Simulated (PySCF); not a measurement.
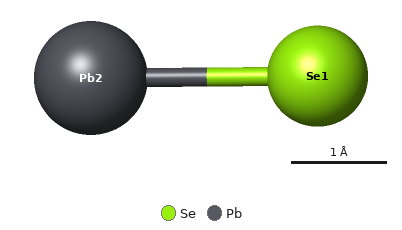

**Figure 1.** The structure (ball-and-stick view, seen on its broad side; atoms are numbered from 1 in the order of the input). Sticks mark near contacts.

PbSe (charge +1): single-point calculation

- system: PbSe, charge +1, multiplicity 2
- method: M06-L/def2-TZVPP, UKS, core potentials def2-svp (PySCF 2.14.0)

The geometry is that of the parent species in another charge or spin state. The geometry comes from this level: GFN2-xTB.

The input (input.py)
```python
from pyscf import gto, dft

molecule = gto.M(
    atom='''
Se       0.000000       0.000000       0.000000
Pb       0.000000       0.000000       2.392190
''',
    charge=1,
    verbose=3,
    spin=1,
    basis='def2-tzvpp',
    max_memory=1860,
    ecp={'Pb': 'def2-svp'},
)

mf = dft.UKS(molecule, xc='m06-l')
mf.grids.level = 5
mf.conv_tol = 1e-10
mf.kernel()
if not mf.converged:
    mf = mf.newton().run(mf.mo_coeff, mf.mo_occ)

e_tot = mf.e_tot
print('Final energy', e_tot)
```

Launched with:
```bash
OMP_NUM_THREADS=1 python input.py
```

Output
```
WARN: HOMO -0.646259591758321 >= LUMO -0.646259591758317

WARN: HOMO -0.301384603585357 >= LUMO -0.304115205215377

converged SCF energy = -2594.20957068299  <S^2> = 0.75616632  2S+1 = 2.0061568
Final energy -2594.2095706829864
```

Results in brief

```tsv
quantity	value
outcome	converged
total energy	−2594.209571 hartree
basis functions	98
⟨S²⟩	0.756
hardware	1 thread of Arm Neoverse V2, 24 GiB of memory available, shared host
wall time	41 s
peak memory	0.52 GiB
```

Notes

Further notes kept with the run: dipole of an ion depends on the origin.
